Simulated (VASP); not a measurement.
# In2Ni3Se2 with rev-vdW-DF2 + U: from relaxation to properties, part 3 of 7

Aim: relax In2Ni3Se2, then compute properties on the relaxed cell. The start is a computed cell from the Materials Project.

VASP 6.6.1; rev-vdW-DF2, DFT+U (Ni d 3 eV), spin-polarised from a ferromagnetic start; plane waves and PAW (In_d, Ni, Se).

Still holding for the runs below: The k-mesh is coarse for a metal.

So far. Step 2 (Relaxing cell and atoms (rev-vdW-DF2 + U)): It ends with a largest force of 0.001 eV/Å and a pressure of 0.00 GPa. The relaxed cell has a = 5.389, c = 14.203 Å (conventional setting).

### 3. Density, ELF and potential (rev-vdW-DF2 + U)

A single point on the relaxed cell gives a clean self-consistent state, with density, ELF and potential written out.

File INCAR:

```
SYSTEM = In2Ni3Se2
PREC = Accurate
ENCUT = 400
EDIFF = 1E-06
NELM = 100
ISMEAR = 0
SIGMA = 0.05
LREAL = .FALSE.
ALGO = Normal
GGA = MK
AGGAC = 0
LUSE_VDW = .TRUE.
PARAM1 = 0.1234
PARAM2 = 0.711357
ZAB_VDW = -1.8867
LASPH = .TRUE.
NBANDS = 47
ISPIN = 2
MAGMOM = 0 0 1 1 1 0 0
LDAU = .TRUE.
LDAUTYPE = 2
LDAUL = -1 2 -1
LDAUU = 0 3 0
LDAUJ = 0 0 0
LDAUPRINT = 1
LMAXMIX = 4
LORBIT = 11
LWAVE = .FALSE.
LCHARG = .TRUE.
ISIF = 2
LELF = .TRUE.
LVHAR = .TRUE.
```

File POSCAR:

```
In2Ni3Se2
1.0
    2.6943222680      1.5555676867      4.7342206087
   -2.6943222680      1.5555676867      4.7342206087
    0.0000000000     -3.1111353734      4.7342206087
In Ni Se
2 3 2
Direct
    0.0000000000      0.0000000000      0.0000000000
    0.5000000000      0.5000000000      0.5000000000
    0.0000000000      0.0000000000      0.5000000000
    0.0000000000      0.5000000000      0.0000000000
    0.5000000000      0.0000000000      0.0000000000
    0.2827300092      0.2827300092      0.2827300092
    0.7172699908      0.7172699908      0.7172699908
```

File KPOINTS:

```
Automatic mesh
0
Gamma
5 5 5
0 0 0
```

The projector-augmented-wave data sets are In_d, Ni and Se (PBE family, release 64).

The run is started by

```console
$ mpirun -np 4 vasp_std
```

Log:

```text
[banner, memory and clock lines left out]
running    4 mpi-ranks, on    1 nodes
 distrk:  each k-point on    4 cores,    1 groups
 distr:  one band on    1 cores,    4 groups

 POSCAR found type information on POSCAR InNiSe
 POSCAR found :  3 types and       7 ions
 [... a notice as in an earlier step ...]

 [... a notice as in an earlier step ...]

 LDA part: xc-table for (Slater+PW92), standard interpolation
|                                                                             |
|           W    W    AA    RRRRR   N    N  II  N    N   GGGG   !!!           |
|           W    W   A  A   R    R  NN   N  II  NN   N  G    G  !!!           |
|           W    W  A    A  R    R  N N  N  II  N N  N  G       !!!           |
|           W WW W  AAAAAA  RRRRR   N  N N  II  N  N N  G  GGG   !            |
|           WW  WW  A    A  R   R   N   NN  II  N   NN  G    G                |
|           W    W  A    A  R    R  N    N  II  N    N   GGGG   !!!           |
|                                                                             |
|     The number of bands has been changed from the values supplied in        |
|     The orbitals not found in the WAVECAR file will be initialized with     |
|     random numbers, which is usually adequate. For correlated               |
|     calculations, however, you should redo the groundstate calculation.     |
|     I found NBANDS = 47. Now, NBANDS = 48.                                  |
|                                                                             |

 POSCAR, INCAR and KPOINTS ok, starting setup
 FFT: planning ... GRIDC
 FFT: planning ... GRID_SOFT
 FFT: planning ... GRID
 WAVECAR not read
 entering main loop
       N       E                     dE             d eps       ncg     rms          rms(c)
DAV:   1     0.601118679611E+03    0.60112E+03   -0.25049E+04  3680   0.154E+03
DAV:   2     0.650863982558E+02   -0.53603E+03   -0.51094E+03  3656   0.400E+02
DAV:   3    -0.765309832737E+01   -0.72739E+02   -0.70436E+02  4080   0.164E+02
DAV:   4    -0.110277552143E+02   -0.33747E+01   -0.33542E+01  4272   0.362E+01
DAV:   5    -0.111602541964E+02   -0.13250E+00   -0.13246E+00  5496   0.684E+00    0.152E+01
DAV:   6    -0.119916999289E+02   -0.83145E+00   -0.11199E+01  4344   0.441E+01    0.132E+01
DAV:   7    -0.102546679354E+02    0.17370E+01   -0.55114E+00  4728   0.356E+01    0.526E+00
DAV:   8    -0.102314703535E+02    0.23198E-01   -0.85883E-01  4920   0.750E+00    0.199E+00
DAV:   9    -0.102406335229E+02   -0.91632E-02   -0.19510E-01  4104   0.453E+00    0.868E-01
DAV:  10    -0.102424779361E+02   -0.18444E-02   -0.21545E-02  5048   0.126E+00    0.599E-01
DAV:  11    -0.102442377589E+02   -0.17598E-02   -0.71825E-03  4752   0.789E-01    0.287E-01
DAV:  12    -0.102445844202E+02   -0.34666E-03   -0.17273E-03  4792   0.428E-01    0.110E-01
DAV:  13    -0.102446792978E+02   -0.94878E-04   -0.46920E-04  4440   0.143E-01    0.668E-02
DAV:  14    -0.102447035798E+02   -0.24282E-04   -0.59428E-05  3976   0.646E-02    0.298E-02
DAV:  15    -0.102447139625E+02   -0.10383E-04   -0.31687E-05  4520   0.536E-02    0.906E-03
DAV:  16    -0.102447158696E+02   -0.19072E-05   -0.71387E-06  3784   0.186E-02    0.599E-03
DAV:  17    -0.102447166742E+02   -0.80459E-06   -0.17192E-06  2288   0.994E-03
   1 F= -.10244717E+02 E0= -.10243126E+02  d E =-.318167E-02  mag=     0.0140
```

Elapsed: 75 s, on 4 MPI ranks of AMD EPYC 9R14 (Zen 4), shared host; peak memory 1.2 GiB; 5 min of CPU time.

From OUTCAR (step 3):

```text
  LATTYP: Found a trigonal (rhomboedric) cell.
 ALAT       =     5.6649808547
 COS(alpha) =     0.5475900128

The static configuration has the point symmetry D_3d.

 Found     19 irreducible k-points:

   k-points           NKPTS =     19   k-points in BZ     NKDIM =     19   number of bands    NBANDS=     48

   ENCUT  =  400.0 eV  29.40 Ry    5.42 a.u.   9.24  9.24  9.24*2*pi/ulx,y,z

   NELECT =      68.0000    total number of electrons

atom =   3  type =  2  l = 2

 onsite density matrix

spin component  1

  0.8848 -0.0000  0.0000  0.0103  0.0000
 -0.0000  0.7887 -0.0511  0.0000  0.0382
  0.0000 -0.0511  0.8614 -0.0000  0.0397
  0.0103  0.0000 -0.0000  0.9187 -0.0000
  0.0000  0.0382  0.0397 -0.0000  0.8793

spin component  2

  0.8848 -0.0000  0.0000  0.0102 -0.0000
 -0.0000  0.7877 -0.0532  0.0000  0.0390
  0.0000 -0.0532  0.8581 -0.0000  0.0409
  0.0102  0.0000 -0.0000  0.9186 -0.0000
 -0.0000  0.0390  0.0409 -0.0000  0.8786

 occupancies and eigenvectors

  o =  0.7382  v =  0.0000  0.0000  0.0000  0.0000  0.0000  0.0000 -0.8001 -0.4784 -0.0000  0.3620      0.0000  0.0000  0.0000  0.0000  0.0000  0.0000  0.0000  0.0000  0.0000  0.0000
  o =  0.7422  v = -0.0000  0.8080  0.4662  0.0000 -0.3602  0.0000  0.0000  0.0000  0.0000  0.0000      0.0000  0.0000  0.0000  0.0000  0.0000  0.0000  0.0000  0.0000  0.0000  0.0000
  o =  0.8756  v =  0.0000  0.0000  0.0000  0.0000  0.0000  0.0000  0.5993 -0.6096  0.0000  0.5189      0.0000  0.0000  0.0000  0.0000  0.0000  0.0000  0.0000  0.0000  0.0000  0.0000
  o =  0.8761  v = -0.0000  0.5885 -0.6096  0.0000  0.5311  0.0000  0.0000  0.0000  0.0000  0.0000      0.0000  0.0000  0.0000  0.0000  0.0000  0.0000  0.0000  0.0000  0.0000  0.0000
  o =  0.8819  v =  0.9628  0.0000 -0.0000 -0.2703  0.0000  0.0000  0.0000  0.0000  0.0000  0.0000      0.0000  0.0000  0.0000  0.0000  0.0000  0.0000  0.0000  0.0000  0.0000  0.0000
  o =  0.8819  v =  0.0000  0.0000  0.0000  0.0000  0.0000 -0.9632 -0.0000  0.0000  0.2690 -0.0000      0.0000  0.0000  0.0000  0.0000  0.0000  0.0000  0.0000  0.0000  0.0000  0.0000
  o =  0.9106  v =  0.0000  0.0000  0.0000  0.0000  0.0000  0.0000 -0.0276  0.6321  0.0000  0.7744      0.0000  0.0000  0.0000  0.0000  0.0000  0.0000  0.0000  0.0000  0.0000  0.0000
  o =  0.9111  v = -0.0000 -0.0281  0.6411 -0.0000  0.7670  0.0000  0.0000  0.0000  0.0000  0.0000      0.0000  0.0000  0.0000  0.0000  0.0000  0.0000  0.0000  0.0000  0.0000  0.0000
  o =  0.9215  v =  0.0000  0.0000  0.0000  0.0000  0.0000  0.2690 -0.0000  0.0000  0.9632 -0.0000      0.0000  0.0000  0.0000  0.0000  0.0000  0.0000  0.0000  0.0000  0.0000  0.0000
  o =  0.9216  v =  0.2703 -0.0000  0.0000  0.9628 -0.0000  0.0000  0.0000  0.0000  0.0000  0.0000      0.0000  0.0000  0.0000  0.0000  0.0000  0.0000  0.0000  0.0000  0.0000  0.0000

atom =   4  type =  2  l = 2

 onsite density matrix

spin component  1

  0.8807 -0.0121  0.0344  0.0312  0.0024
 -0.0121  0.8862  0.0255  0.0563  0.0173
  0.0344  0.0255  0.8614 -0.0442 -0.0198
  0.0312  0.0563 -0.0442  0.8212 -0.0121
  0.0024  0.0173 -0.0198 -0.0121  0.8834

spin component  2

  0.8802 -0.0125  0.0355  0.0318  0.0027
 -0.0125  0.8859  0.0266  0.0567  0.0174
  0.0355  0.0266  0.8581 -0.0461 -0.0205
  0.0318  0.0567 -0.0461  0.8204 -0.0125
  0.0027  0.0174 -0.0205 -0.0125  0.8832

 occupancies and eigenvectors

  o =  0.7382  v =  0.0000  0.0000  0.0000  0.0000  0.0000 -0.3135 -0.4000  0.4784  0.6929  0.1810      0.0000  0.0000  0.0000  0.0000  0.0000  0.0000  0.0000  0.0000  0.0000  0.0000
  o =  0.7422  v = -0.3119 -0.4040  0.4662  0.6998  0.1801  0.0000  0.0000  0.0000  0.0000  0.0000      0.0000  0.0000  0.0000  0.0000  0.0000  0.0000  0.0000  0.0000  0.0000  0.0000
  o =  0.8756  v =  0.0000  0.0000  0.0000  0.0000  0.0000  0.4494 -0.2996 -0.6096  0.5190 -0.2595      0.0000  0.0000  0.0000  0.0000  0.0000  0.0000  0.0000  0.0000  0.0000  0.0000
  o =  0.8761  v =  0.4599 -0.2942 -0.6096  0.5096 -0.2655  0.0000  0.0000  0.0000  0.0000  0.0000      0.0000  0.0000  0.0000  0.0000  0.0000  0.0000  0.0000  0.0000  0.0000  0.0000
  o =  0.8819  v =  0.4814 -0.2341 -0.0000 -0.1351  0.8338  0.0000  0.0000  0.0000  0.0000  0.0000      0.0000  0.0000  0.0000  0.0000  0.0000  0.0000  0.0000  0.0000  0.0000  0.0000
  o =  0.8819  v =  0.0000  0.0000  0.0000  0.0000  0.0000  0.4816 -0.2329 -0.0000 -0.1345  0.8341      0.0000  0.0000  0.0000  0.0000  0.0000  0.0000  0.0000  0.0000  0.0000  0.0000
  o =  0.9106  v =  0.0000  0.0000  0.0000  0.0000  0.0000 -0.6707 -0.0138 -0.6321  0.0239  0.3872      0.0000  0.0000  0.0000  0.0000  0.0000  0.0000  0.0000  0.0000  0.0000  0.0000
  o =  0.9111  v = -0.6642 -0.0140 -0.6411  0.0243  0.3835  0.0000  0.0000  0.0000  0.0000  0.0000      0.0000  0.0000  0.0000  0.0000  0.0000  0.0000  0.0000  0.0000  0.0000  0.0000
  o =  0.9215  v =  0.0000  0.0000  0.0000  0.0000  0.0000 -0.1345 -0.8341  0.0000 -0.4816 -0.2329      0.0000  0.0000  0.0000  0.0000  0.0000  0.0000  0.0000  0.0000  0.0000  0.0000
  o =  0.9216  v = -0.1351 -0.8338  0.0000 -0.4814 -0.2341  0.0000  0.0000  0.0000  0.0000  0.0000      0.0000  0.0000  0.0000  0.0000  0.0000  0.0000  0.0000  0.0000  0.0000  0.0000

atom =   5  type =  2  l = 2

 onsite density matrix

spin component  1

  0.8807  0.0121 -0.0344  0.0312 -0.0024
  0.0121  0.8862  0.0255 -0.0563  0.0173
 -0.0344  0.0255  0.8614  0.0442 -0.0198
  0.0312 -0.0563  0.0442  0.8212  0.0121
 -0.0024  0.0173 -0.0198  0.0121  0.8834

spin component  2

  0.8802  0.0125 -0.0355  0.0318 -0.0027
  0.0125  0.8859  0.0266 -0.0567  0.0174
 -0.0355  0.0266  0.8581  0.0461 -0.0205
  0.0318 -0.0567  0.0461  0.8204  0.0125
 -0.0027  0.0174 -0.0205  0.0125  0.8832

 occupancies and eigenvectors

  o =  0.7382  v =  0.0000  0.0000  0.0000  0.0000  0.0000  0.3135 -0.4000  0.4784 -0.6929  0.1810      0.0000  0.0000  0.0000  0.0000  0.0000  0.0000  0.0000  0.0000  0.0000  0.0000
  o =  0.7422  v =  0.3119 -0.4040  0.4662 -0.6998  0.1801  0.0000  0.0000  0.0000  0.0000  0.0000      0.0000  0.0000  0.0000  0.0000  0.0000  0.0000  0.0000  0.0000  0.0000  0.0000
  o =  0.8756  v =  0.0000  0.0000  0.0000  0.0000  0.0000 -0.4494 -0.2996 -0.6096 -0.5190 -0.2595      0.0000  0.0000  0.0000  0.0000  0.0000  0.0000  0.0000  0.0000  0.0000  0.0000
  o =  0.8761  v = -0.4599 -0.2942 -0.6096 -0.5096 -0.2655  0.0000  0.0000  0.0000  0.0000  0.0000      0.0000  0.0000  0.0000  0.0000  0.0000  0.0000  0.0000  0.0000  0.0000  0.0000
  o =  0.8819  v = -0.4814 -0.2341 -0.0000  0.1351  0.8338  0.0000  0.0000  0.0000  0.0000  0.0000      0.0000  0.0000  0.0000  0.0000  0.0000  0.0000  0.0000  0.0000  0.0000  0.0000
  o =  0.8819  v =  0.0000  0.0000  0.0000  0.0000  0.0000 -0.4816 -0.2329 -0.0000  0.1345  0.8341      0.0000  0.0000  0.0000  0.0000  0.0000  0.0000  0.0000  0.0000  0.0000  0.0000
  o =  0.9106  v =  0.0000  0.0000  0.0000  0.0000  0.0000 -0.6707  0.0138  0.6321  0.0239 -0.3872      0.0000  0.0000  0.0000  0.0000  0.0000  0.0000  0.0000  0.0000  0.0000  0.0000
  o =  0.9111  v = -0.6642  0.0140  0.6411  0.0243 -0.3835  0.0000  0.0000  0.0000  0.0000  0.0000      0.0000  0.0000  0.0000  0.0000  0.0000  0.0000  0.0000  0.0000  0.0000  0.0000
  o =  0.9215  v =  0.0000  0.0000  0.0000  0.0000  0.0000 -0.1345  0.8341 -0.0000 -0.4816  0.2329      0.0000  0.0000  0.0000  0.0000  0.0000  0.0000  0.0000  0.0000  0.0000  0.0000
  o =  0.9216  v = -0.1351  0.8338 -0.0000 -0.4814  0.2341  0.0000  0.0000  0.0000  0.0000  0.0000      0.0000  0.0000  0.0000  0.0000  0.0000  0.0000  0.0000  0.0000  0.0000  0.0000

 E-fermi :   7.7709

 spin component 1
 k-point     1 :       0.0000    0.0000    0.0000
  band No.  band energies     occupation
    ...
     33       6.5194      1.00000
     34       6.9544      1.00000
     35       7.2984      1.00000
     36       7.2984      1.00000
     37       7.7709      0.50048
     38       8.2337      0.00000
     39      11.6207      0.00000
     40      11.6207      0.00000
     41      13.0278      0.00000
     42      13.0278      0.00000
    ...

 k-point     2 :       0.2000    0.0000    0.0000
  band No.  band energies     occupation
    ...
     31       6.1807      1.00000
     32       6.4782      1.00000
     33       6.8523      1.00000
     34       7.3041      1.00000
     35       7.5690      1.00000
     36       7.9208      0.00001
     37       8.5001      0.00000
     38       9.5458      0.00000
     39      11.7458      0.00000
     40      11.8630      0.00000
    ...

 k-point     3 :       0.4000   -0.0000    0.0000
  band No.  band energies     occupation
    ...
     30       6.1331      1.00000
     31       6.2678      1.00000
     32       6.3283      1.00000
     33       7.4099      1.00000
     34       7.5268      1.00000
     35       8.1631      0.00000
     36       8.9720      0.00000
     37       9.3300      0.00000
     38      10.5070      0.00000
     39      11.3094      0.00000
    ...

 k-point     4 :       0.2000    0.2000    0.0000
  band No.  band energies     occupation
    ...
     30       6.2077      1.00000
     31       6.3642      1.00000
     32       6.4351      1.00000
     33       6.6254      1.00000
     34       7.0155      1.00000
     35       8.0941      0.00000
     36       8.5503      0.00000
     37       8.6944      0.00000
     38       9.3853      0.00000
     39      11.2848      0.00000
    ...

Total vdW correction in eV:     11.0383130

  Total       -0.0281894     -0.0281894     -0.0272242      0.0000000     -0.0000000     -0.0000000
  in kB       -0.3793657     -0.3793657     -0.3663766      0.0000000     -0.0000000     -0.0000000
  external PRESSURE =      -0.3750360 kB  Pullay stress =       0.0000000 kB

 POSITION                                       TOTAL-FORCE (eV/Angst)
 -----------------------------------------------------------------------------------
      0.00000      0.00000      0.00000         0.000000      0.000000      0.000000
      0.00000      0.00000      7.10133        -0.000000      0.000000     -0.000000
      0.00000     -1.55557      2.36711        -0.000000     -0.000000     -0.000000
     -1.34716      0.77778      2.36711        -0.000000     -0.000000      0.000000
      1.34716      0.77778      2.36711         0.000000      0.000000     -0.000000
      0.00000      0.00000      4.01552         0.000000      0.000000     -0.000234
      0.00000      0.00000     10.18714         0.000000     -0.000000      0.000234
 -----------------------------------------------------------------------------------
    total drift:                               -0.000000      0.000000     -0.000000

  FREE ENERGIE OF THE ION-ELECTRON SYSTEM (eV)
  ---------------------------------------------------
  free  energy   TOTEN  =       -10.2447166742 eV

  energy  without entropy=      -10.2415350052  energy(sigma->0) =      -10.24312584

Total vdW correction in eV:     11.0383228

 total charge
# of ion       s       p       d       tot
------------------------------------------
    1        0.900   0.517   9.881  11.298
    2        0.938   0.579   9.882  11.400
    3        0.415   0.465   8.629   9.509
    4        0.415   0.465   8.629   9.509
    5        0.415   0.465   8.629   9.509
    6        1.468   2.342   0.082   3.893
    7        1.468   2.342   0.082   3.893
--------------------------------------------------
tot          6.020   7.175  45.813  59.009

 magnetization (x)
# of ion       s       p       d       tot
------------------------------------------
    1       -0.000   0.000  -0.000  -0.000
    2        0.001  -0.001   0.000   0.001
    3        0.000  -0.000   0.005   0.005
    4        0.000  -0.000   0.005   0.005
    5        0.000  -0.000   0.005   0.005
    6        0.000   0.000   0.000   0.001
    7        0.000   0.000   0.000   0.001
--------------------------------------------------
tot          0.001  -0.000   0.015   0.016

[... 3 parts as in an earlier step ...]

[... 11 further parts left out ...]
```

With spin, VASP writes an ELF for each channel.

This step gave:

- electronic steps: 17
- bands: 48
- free energy (TOTEN): -10.24 eV
- energy at zero smearing: -10.24 eV
- pressure: -0.03750 GPa
- moment of the cell, from the last line of the log: 0.014 μB

Valence electrons inside each PAW sphere by angular momentum. Sphere charges, by row:

```tsv
atom	s (e)	p (e)	d (e)	tot (e)
In1	0.9	0.517	9.881	11.3
In2	0.938	0.579	9.882	11.4
Ni3	0.415	0.465	8.629	9.509
Ni4	0.415	0.465	8.629	9.509
Ni5	0.415	0.465	8.629	9.509
Se6	1.468	2.342	0.082	3.893
Se7	1.468	2.342	0.082	3.893
```

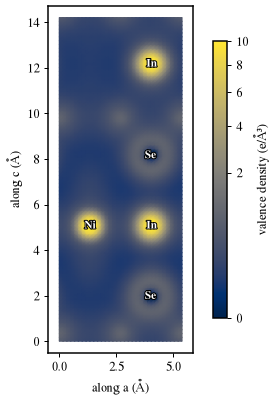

Valence density in the ac plane of the conventional cell at fractional y = 0.000, with atoms of In and Ni and Se within 0.2 Å of it. It is the smooth field of the valence electrons, not physical close to the nuclei. The map starts off the cell's origin, so that atoms lie inside it. The colour scale is stretched toward low values.

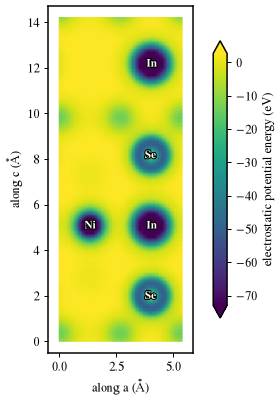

Electrostatic potential energy in the ac plane of the conventional cell at fractional y = 0.000, with atoms of In and Ni and Se within 0.2 Å of it. With pseudopotentials it is smooth inside the atoms' cores, unlike the true potential. The map starts off the cell's origin, so that atoms lie inside it.

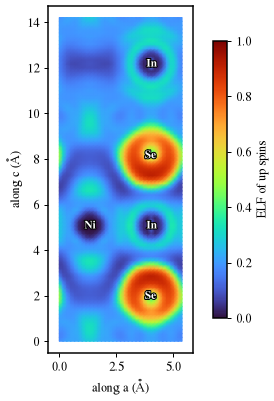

ELF of up spins in the ac plane of the conventional cell at fractional y = 0.000, with atoms of In and Ni and Se within 0.2 Å of it. It is the smooth field of the valence electrons, not physical close to the nuclei. The map starts off the cell's origin, so that atoms lie inside it.

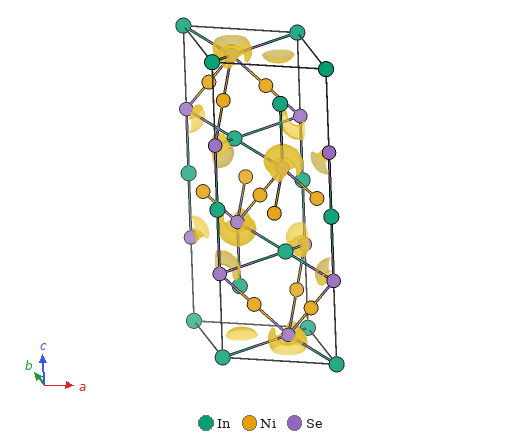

Surface of ELF of up spins = 0.83. Bonds to atoms that aren't drawn are left out.

In this run the pressure is -0.04 GPa, small enough to go on.

(Continued in part 4 of 7.)

[Lines on the potential files, build, host, timing and source positions are cut from VASP's logs without a mark.]

[Logs are printed without paths, hosts, clocks, repeated set-up lines and the standing remarks that a program may print on its own settings, such as how far it seeks lower states.]

[Hosts, paths, dates, database ids (printed as entryN), source tags and the programs' standing remarks are cut or masked in the printed files.]

[A measured line is paired with the nearest computed mode of its activity, which favours agreement.]

[In band tables of VASP the shares of atoms and orbitals are scaled to a sum of 1 inside the atoms' spheres.]
